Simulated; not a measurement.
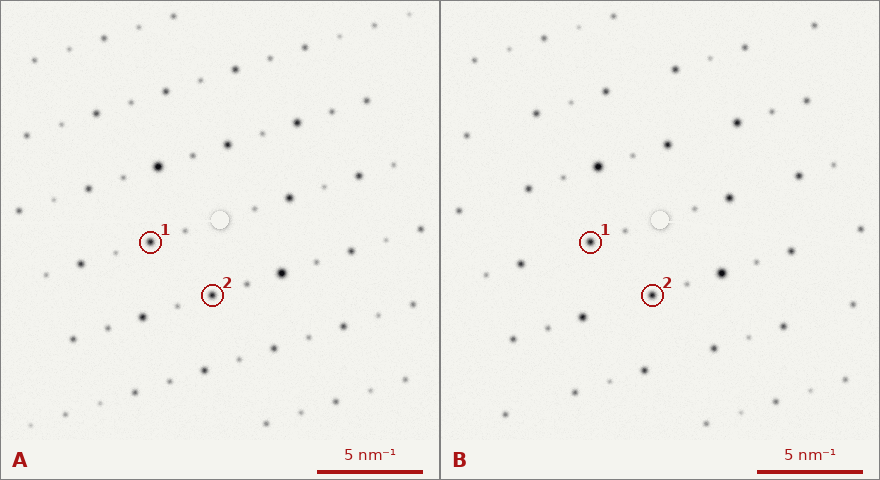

Kinematic electron diffraction patterns (120 kV, B = 0.5 Å², same scale) along [1-10] of the run's own cell, for the start and the end of one relaxation of Sr2Cu2TeO6 with the program, DFT, PAW plane waves, pbe+U. k mesh 4×4×3. The start is a generated model structure, and the relaxation ends in the nearest stationary point of its symmetry, not necessarily the ground state. Spot 1 is 0 0 -2 and spot 2 is 1 1 0 in both.

Start structure:

```
CELL_PARAMETERS angstrom
2.99498 4.51400 -0.00828
3.01849 -4.52945 0.02923
2.49947 0.01703 -5.71455
ATOMIC_POSITIONS crystal
Te 0.04286 0.00999 0.01657
Cu 0.65172 0.30606 0.03201
Cu 0.35036 0.69445 0.98720
Sr 0.15615 0.81844 0.51319
Sr 0.82906 0.16486 0.50895
O 0.34333 0.04616 0.75761
O 0.00199 0.64153 0.20243
O 0.62138 0.99313 0.23895
O 0.01695 0.33282 0.80305
O 0.76617 0.75808 0.82525
O 0.25847 0.23906 0.16241
```

**Which pattern belongs to the start structure, and which to the relaxed one?**

A is the start: its cell gives d(1) = 2.862 Å, d(2) = 2.759 Å and an angle of 66.6°. The spot positions hardly differ, so the intensities decide: those computed from the start structure match A, and B is the relaxed structure.

**Name reflections whose intensity changes strongly on relaxation.**

2 2 1, 1 1 -1 fade out of sight.

**Summarise the relaxation behind the change.**

The cell was held fixed; with the mean shift removed, the atoms moved by up to 0.60 Å relative to the cell (O most); the space group went from P1 (No. 1) to P-1 (No. 2); the free energy fell by 180 meV an atom.

The run behind this (11 atoms in its input) needed 13 min of wall time on 2 threads of Arm Neoverse N1, with a peak memory of 0.84 GiB. Launch command: `dft run input.yaml --threads 2 --pin off --max-ram 4096MiB --backend cpu --events-out ev --progress --plain --runs-dir out`. The host was shared with other jobs. The program was a development build.
